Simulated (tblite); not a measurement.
# Si$_{3}$H$_{3}$S$_{2}$Cl$_{5}$: geometry relaxation

System: Si$_{3}$H$_{3}$S$_{2}$Cl$_{5}$, SMILES Cl[SiH](Cl)S[SiH](Cl)S[SiH](Cl)Cl.
Method: GFN2-xTB geometry optimisation, gas phase (tblite 0.8.0).

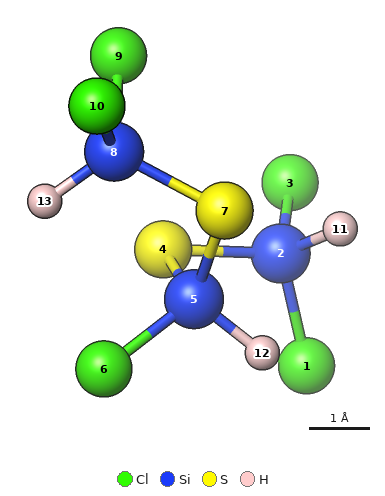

*The structure as given in the input (ball-and-stick view, seen at a tilt; atoms are numbered from 1 in the order of the input).*

Bond lengths as drawn: Cl–Si 2.03 to 2.06 Å, H–Si 1.47 to 1.48 Å and S–Si 2.11 to 2.13 Å.

Input
```
{"job": {"xc": "GFN2-xTB", "basis": "xTB", "kind": "relax"}, "charge": 0, "multiplicity": 1}
Cl     4.062900     0.140500     0.537300
Si     2.396800     1.106600    -0.191600
Cl     3.102800     2.389500    -1.600500
S      1.083500    -0.287900    -1.094200
Si     0.237400    -0.912700     0.758000
Cl    -0.222400    -2.901100     0.685000
S     -1.446300     0.253200     1.274000
Si    -2.663800    -0.259700    -0.374500
Cl    -2.515800     1.201300    -1.789700
Cl    -4.629800    -0.244200     0.218500
H      1.752200     1.880800     0.896800
H      1.220400    -0.788100     1.847300
H     -2.382400    -1.577600    -0.980100
```

The first line tells a small driver script what to run in tblite; the rest is the geometry in Å.

Launch command:
```bash
OMP_NUM_THREADS=1 python <driver script> task.json out
```

Log
```
step      E/eV     max force
  0    -987.09891    1.896
  1    -987.23642    1.078
  2    -987.30562    0.372
  3    -987.31543    0.354
  4    -987.34598    0.293
  5    -987.35811    0.291
  6    -987.36769    0.189
  7    -987.37168    0.171
  8    -987.37458    0.117
  9    -987.37684    0.114
 10    -987.37990    0.148
 11    -987.38394    0.219
 12    -987.38902    0.277
 13    -987.39444    0.257
 14    -987.39933    0.155
 15    -987.40243    0.135
 16    -987.40424    0.102
 17    -987.40608    0.122
 18    -987.40864    0.158
 19    -987.41251    0.238
 20    -987.41666    0.218
 21    -987.41898    0.117
 22    -987.41997    0.073
 23    -987.42057    0.066
 24    -987.42128    0.091
 25    -987.42228    0.108
 26    -987.42351    0.143
 27    -987.42486    0.156
 28    -987.42610    0.118
 29    -987.42701    0.074
 30    -987.42748    0.054
 31    -987.42776    0.043
 32    -987.42813    0.076
 33    -987.42875    0.115
 34    -987.42965    0.125
 35    -987.43052    0.085
 36    -987.43105    0.051
 37    -987.43135    0.052
 38    -987.43166    0.065
 39    -987.43216    0.068
 40    -987.43294    0.081
 41    -987.43403    0.108
 42    -987.43525    0.112
 43    -987.43637    0.103
 44    -987.43727    0.077
 45    -987.43809    0.085
 46    -987.43915    0.091
 47    -987.44084    0.118
 48    -987.44337    0.147
 49    -987.44603    0.124
 50    -987.44788    0.113
 51    -987.44927    0.105
 52    -987.45055    0.116
 53    -987.45157    0.156
 54    -987.45295    0.110
 55    -987.45425    0.085
 56    -987.45514    0.078
 57    -987.45629    0.106
 58    -987.45759    0.094
 59    -987.45855    0.068
 60    -987.45908    0.063
 61    -987.45960    0.066
 62    -987.46057    0.112
 63    -987.46216    0.141
 64    -987.46416    0.128
 65    -987.46552    0.087
 66    -987.46678    0.070
 67    -987.46742    0.069
 68    -987.46841    0.054
 69    -987.46944    0.080
 70    -987.47145    0.122
 71    -987.47359    0.136
 72    -987.47647    0.145
 73    -987.47920    0.111
 74    -987.48099    0.092
 75    -987.48218    0.090
 76    -987.48303    0.179
 77    -987.48526    0.178
 78    -987.48776    0.143
 79    -987.49179    0.142
 80    -987.49409    0.149
 81    -987.49658    0.104
 82    -987.49971    0.058
 83    -987.50132    0.075
 84    -987.50229    0.082
 85    -987.50317    0.061
 86    -987.50362    0.039
 87    -987.50362    0.039
 88    -987.50377    0.037
 89    -987.50487    0.067
 90    -987.50522    0.064
 91    -987.50579    0.040
 92    -987.50598    0.042
 93    -987.50616    0.040
 94    -987.50636    0.048
 95    -987.50673    0.064
 96    -987.50725    0.067
 97    -987.50792    0.083
 98    -987.50856    0.082
 99    -987.50905    0.055
100    -987.50937    0.037
101    -987.50963    0.045
102    -987.50995    0.055
103    -987.51042    0.071
104    -987.51101    0.071
105    -987.51150    0.056
106    -987.51177    0.034
107    -987.51191    0.036
108    -987.51206    0.040
109    -987.51228    0.045
110    -987.51254    0.039
111    -987.51275    0.033
112    -987.51286    0.025
113    -987.51293    0.024
114    -987.51299    0.021
115    -987.51304    0.019
116    -987.51310    0.026
117    -987.51317    0.034
118    -987.51326    0.032
119    -987.51336    0.025
120    -987.51343    0.019
121    -987.51348    0.017
122    -987.51352    0.020
123    -987.51358    0.025
124    -987.51369    0.036
125    -987.51383    0.040
126    -987.51395    0.031
127    -987.51403    0.023
128    -987.51408    0.020
129    -987.51413    0.023
130    -987.51419    0.024
131    -987.51425    0.022
132    -987.51433    0.031
133    -987.51441    0.031
134    -987.51448    0.022
135    -987.51452    0.014
136    -987.51454    0.010
137    -987.51455    0.012
138    -987.51458    0.018
139    -987.51463    0.024
140    -987.51470    0.029
141    -987.51478    0.023
142    -987.51483    0.015
143    -987.51486    0.015
144    -987.51491    0.022
145    -987.51501    0.040
146    -987.51519    0.058
147    -987.51540    0.058
148    -987.51555    0.040
149    -987.51565    0.024
150    -987.51577    0.038
151    -987.51599    0.055
152    -987.51639    0.089
153    -987.51694    0.103
154    -987.51741    0.072
155    -987.51762    0.039
156    -987.51734    0.072
157    -987.51778    0.029
158    -987.51785    0.025
159    -987.51818    0.045
160    -987.51839    0.029
161    -987.51867    0.022
162    -987.51876    0.016
163    -987.51878    0.013
164    -987.51880    0.012
165    -987.51883    0.015
166    -987.51889    0.020
167    -987.51892    0.018
168    -987.51895    0.011
169    -987.51897    0.009
170    -987.51899    0.010
171    -987.51901    0.010
172    -987.51902    0.009
173    -987.51904    0.007
174    -987.51905    0.008
175    -987.51906    0.008
176    -987.51907    0.008
177    -987.51908    0.008
178    -987.51909    0.008
179    -987.51911    0.010
180    -987.51913    0.011
181    -987.51915    0.010
182    -987.51916    0.012
183    -987.51918    0.013
184    -987.51920    0.018
185    -987.51924    0.022
186    -987.51929    0.024
187    -987.51935    0.024
188    -987.51940    0.023
189    -987.51946    0.023
190    -987.51950    0.016
191    -987.51953    0.011
192    -987.51956    0.014
193    -987.51960    0.018
194    -987.51964    0.020
195    -987.51969    0.019
196    -987.51973    0.014
197    -987.51978    0.015
198    -987.51984    0.023
199    -987.51992    0.023
200    -987.52000    0.022
201    -987.52006    0.018
202    -987.52010    0.016
203    -987.52013    0.016
204    -987.52017    0.015
205    -987.52020    0.017
206    -987.52022    0.016
207    -987.52025    0.017
208    -987.52028    0.016
209    -987.52031    0.013
210    -987.52033    0.014
211    -987.52036    0.013
212    -987.52040    0.016
213    -987.52045    0.019
214    -987.52050    0.020
215    -987.52054    0.014
216    -987.52057    0.012
217    -987.52059    0.011
218    -987.52063    0.013
219    -987.52066    0.014
220    -987.52071    0.014
221    -987.52076    0.016
222    -987.52081    0.014
223    -987.52084    0.014
224    -987.52087    0.012
225    -987.52089    0.011
226    -987.52090    0.012
227    -987.52092    0.015
228    -987.52094    0.019
229    -987.52097    0.020
230    -987.52100    0.019
231    -987.52104    0.017
232    -987.52107    0.020
233    -987.52111    0.019
234    -987.52113    0.014
235    -987.52115    0.015
236    -987.52118    0.017
237    -987.52121    0.017
238    -987.52125    0.018
239    -987.52129    0.016
240    -987.52131    0.015
241    -987.52134    0.013
242    -987.52136    0.017
243    -987.52138    0.011
244    -987.52140    0.013
245    -987.52141    0.011
246    -987.52143    0.009
247    -987.52145    0.009
248    -987.52147    0.013
249    -987.52149    0.016
250    -987.52151    0.013
251    -987.52153    0.010
252    -987.52154    0.012
253    -987.52156    0.017
254    -987.52158    0.020
255    -987.52161    0.018
256    -987.52163    0.011
257    -987.52165    0.008
258    -987.52166    0.011
259    -987.52168    0.013
260    -987.52169    0.011
261    -987.52171    0.008
262    -987.52172    0.012
263    -987.52173    0.014
264    -987.52176    0.012
265    -987.52178    0.008
266    -987.52179    0.007
267    -987.52180    0.008
268    -987.52181    0.009
269    -987.52183    0.010
270    -987.52185    0.010
271    -987.52187    0.007
272    -987.52188    0.006
273    -987.52188    0.005
274    -987.52188    0.005
275    -987.52189    0.004
276    -987.52189    0.004
```

Trajectory as extended XYZ (Å, eV, eV/Å), 8 of the 12 frames kept, from step=0 to step=276
```
13
Properties=species:S:1:pos:R:3:forces:R:3 step=0 energy=-987.09891
Cl    4.0629    0.1405    0.5373   -0.6070   0.2070  -0.1210
Si    2.3968    1.1066   -0.1916    1.2320   1.0480   0.2670
Cl    3.1028    2.3895   -1.6005   -0.3090  -0.3240   0.2850
S     1.0835   -0.2879   -1.0942   -0.1870  -0.1870  -0.3660
Si    0.2374   -0.9127    0.7580    0.6150  -1.3810   0.7290
Cl   -0.2224   -2.9011    0.6850    0.1130   0.5360  -0.0810
S    -1.4463    0.2532    1.2740    0.0470   0.3330   0.6860
Si   -2.6638   -0.2597   -0.3745   -1.4500  -0.0390  -1.2210
Cl   -2.5158    1.2013   -1.7897    0.1010  -0.3480   0.2990
Cl   -4.6298   -0.2442    0.2185    0.6710  -0.0640  -0.0570
H     1.7522    1.8808    0.8968    0.2010  -0.3660  -0.4610
H     1.2204   -0.7881    1.8473   -0.4070   0.0890  -0.2770
H    -2.3824   -1.5776   -0.9801   -0.0190   0.4960   0.3160
13
Properties=species:S:1:pos:R:3:forces:R:3 step=50 energy=-987.44788
Cl    3.9164    0.5254    0.8304    0.0250   0.0360   0.0360
Si    2.4196    1.2885   -0.2698   -0.0770  -0.0830  -0.0070
Cl    3.1018    2.1753   -1.9188    0.0050   0.0000   0.0040
S     1.1823   -0.3599   -0.9383   -0.0590   0.0170  -0.0020
Si    0.2890   -1.2013    0.8413    0.0240   0.0420   0.0300
Cl   -0.0790   -3.1141    0.4177    0.0240  -0.0250   0.0040
S    -1.5339   -0.2122    1.4371    0.1010  -0.0040   0.0040
Si   -2.7272   -0.2057   -0.3662   -0.0670   0.0210  -0.0330
Cl   -2.0869    1.2767   -1.5505    0.0170   0.0060  -0.0620
Cl   -4.6170    0.1207    0.1900   -0.0350   0.0090   0.0340
H     1.6105    2.1875    0.5269   -0.0070   0.0020   0.0050
H     1.1400   -0.9764    1.9875    0.0220  -0.0420   0.0070
H    -2.6202   -1.5040   -1.0011    0.0270   0.0210  -0.0210
13
Properties=species:S:1:pos:R:3:forces:R:3 step=75 energy=-987.48218
Cl    3.4565    0.8592    1.1636    0.0200   0.0100   0.0090
Si    2.1534    1.2992   -0.3025    0.0310   0.0060  -0.0470
Cl    3.0897    2.0397   -1.9012    0.0100   0.0130  -0.0070
S     1.2092   -0.5213   -0.9914    0.0450  -0.0230   0.0180
Si    0.4003   -1.4030    0.8060   -0.0060   0.0900  -0.0040
Cl   -0.0271   -3.3060    0.4104   -0.0060  -0.0260  -0.0390
S    -1.3407   -0.3080    1.4423   -0.0580   0.0180  -0.0280
Si   -2.5804   -0.1001   -0.3315   -0.0080  -0.0090   0.0550
Cl   -1.8385    1.3245   -1.5303    0.0560   0.0180  -0.0400
Cl   -4.3765    0.4747    0.3236   -0.0330  -0.0370   0.0270
H     1.1730    2.2389    0.2009   -0.0660  -0.0550  -0.0090
H     1.3168   -1.2155    1.9055    0.0070  -0.0460   0.0410
H    -2.6401   -1.3818   -1.0091    0.0060   0.0410   0.0230
13
Properties=species:S:1:pos:R:3:forces:R:3 step=125 energy=-987.51383
Cl    3.2588    1.1538    1.2866   -0.0010   0.0030   0.0060
Si    2.0729    1.3112   -0.3258    0.0000  -0.0180   0.0160
Cl    3.0589    2.0760   -1.8793    0.0040   0.0090  -0.0150
S     1.4356   -0.6680   -0.9431    0.0030   0.0000  -0.0040
Si    0.4415   -1.4737    0.7880   -0.0200  -0.0050   0.0010
Cl   -0.2136   -3.2844    0.2623    0.0150   0.0090   0.0060
S    -1.1843   -0.2093    1.4352   -0.0020  -0.0050  -0.0400
Si   -2.4914   -0.0434   -0.2884    0.0340   0.0060   0.0170
Cl   -1.7345    1.2895   -1.5893   -0.0050  -0.0130   0.0050
Cl   -4.2508    0.5824    0.4157   -0.0180   0.0140   0.0040
H     0.8988    2.0920    0.0003   -0.0090   0.0060   0.0020
H     1.3144   -1.4823    1.9408   -0.0030  -0.0050  -0.0060
H    -2.6107   -1.3433   -0.9169    0.0020   0.0000   0.0080
13
Properties=species:S:1:pos:R:3:forces:R:3 step=150 energy=-987.51577
Cl    3.2254    1.1866    1.3193    0.0100   0.0030   0.0040
Si    2.0557    1.3166   -0.3062    0.0070   0.0010  -0.0140
Cl    3.0234    2.1168   -1.8541    0.0150   0.0140  -0.0030
S     1.4903   -0.6784   -0.9438   -0.0080   0.0080   0.0360
Si    0.4635   -1.4873    0.7665   -0.0040   0.0010  -0.0270
Cl   -0.2099   -3.2795    0.2074   -0.0040  -0.0160   0.0070
S    -1.1402   -0.1927    1.4062   -0.0160   0.0090   0.0180
Si   -2.4855   -0.0428   -0.2845   -0.0260   0.0030   0.0060
Cl   -1.7164    1.1854   -1.6765    0.0110  -0.0110   0.0000
Cl   -4.1950    0.7039    0.4317    0.0190  -0.0010   0.0000
H     0.8596    2.0663    0.0136   -0.0120  -0.0060  -0.0040
H     1.3121   -1.5247    1.9371    0.0050  -0.0020  -0.0180
H    -2.6873   -1.3695   -0.8302    0.0030  -0.0020  -0.0060
13
Properties=species:S:1:pos:R:3:forces:R:3 step=200 energy=-987.52000
Cl    3.0977    1.3000    1.4344   -0.0010   0.0010   0.0010
Si    2.0523    1.3784   -0.2759   -0.0150  -0.0120  -0.0070
Cl    3.1072    2.2125   -1.7482    0.0030  -0.0030   0.0080
S     1.5982   -0.6382   -0.9409   -0.0020   0.0040   0.0050
Si    0.4957   -1.5112    0.6868   -0.0130   0.0080   0.0070
Cl   -0.2096   -3.2540    0.0165    0.0050   0.0100   0.0080
S    -1.0899   -0.2200    1.3886    0.0060  -0.0020  -0.0210
Si   -2.5169   -0.0870   -0.2342    0.0130  -0.0030   0.0100
Cl   -1.6799    0.7715   -1.8476    0.0040   0.0030   0.0000
Cl   -4.0194    1.0333    0.4547    0.0000   0.0010   0.0020
H     0.8018    2.0772   -0.0641   -0.0020   0.0040  -0.0010
H     1.3218   -1.6336    1.8680    0.0040  -0.0070  -0.0120
H    -2.9633   -1.4286   -0.5518   -0.0010  -0.0040   0.0000
13
Properties=species:S:1:pos:R:3:forces:R:3 step=225 energy=-987.52089
Cl    2.9922    1.2926    1.4870   -0.0030  -0.0020  -0.0030
Si    2.0542    1.3839   -0.2848    0.0000   0.0110   0.0020
Cl    3.2234    2.1819   -1.6894    0.0010   0.0020   0.0000
S     1.5867   -0.6200   -0.9722    0.0000  -0.0070  -0.0010
Si    0.5002   -1.5005    0.6624    0.0010  -0.0060   0.0090
Cl   -0.2161   -3.2420    0.0009    0.0020   0.0090   0.0000
S    -1.0685   -0.2025    1.3845    0.0020  -0.0040  -0.0050
Si   -2.5262   -0.0985   -0.2124    0.0070   0.0050  -0.0030
Cl   -1.7187    0.7357   -1.8539   -0.0040  -0.0020   0.0090
Cl   -4.0182    1.0296    0.4865    0.0010   0.0000  -0.0010
H     0.8140    2.1200   -0.1515   -0.0040  -0.0030  -0.0050
H     1.3473   -1.6331    1.8269   -0.0020  -0.0040   0.0020
H    -2.9747   -1.4469   -0.4977   -0.0020   0.0020  -0.0020
13
Properties=species:S:1:pos:R:3:forces:R:3 step=276 energy=-987.52189
Cl    2.8032    1.3706    1.5480   -0.0020  -0.0010  -0.0030
Si    2.0234    1.4011   -0.3001   -0.0020  -0.0020   0.0000
Cl    3.3013    2.1766   -1.6202    0.0020   0.0010  -0.0010
S     1.6354   -0.6274   -0.9709    0.0010   0.0010   0.0030
Si    0.5253   -1.5275    0.6370   -0.0010   0.0010   0.0010
Cl   -0.2256   -3.2360   -0.0707    0.0020   0.0010  -0.0010
S    -1.0204   -0.2182    1.3894   -0.0010   0.0000   0.0000
Si   -2.5098   -0.0949   -0.1750    0.0020   0.0020   0.0010
Cl   -1.7137    0.6572   -1.8609    0.0010   0.0000  -0.0010
Cl   -3.9343    1.1160    0.5266   -0.0010  -0.0010   0.0010
H     0.7671    2.1221   -0.3037    0.0010  -0.0010   0.0010
H     1.3657   -1.7094    1.7998   -0.0010   0.0000   0.0000
H    -3.0219   -1.4296   -0.4131   -0.0010  -0.0010   0.0000
```

Key numbers

- outcome: converged
- total energy: −987.5219 eV
- hardware: 1 CPU thread, shared host
- wall time: 5.7 s
- peak memory: 0.2 GiB

Hardware used: one thread of Arm Neoverse V1. The machine was shared with other jobs.
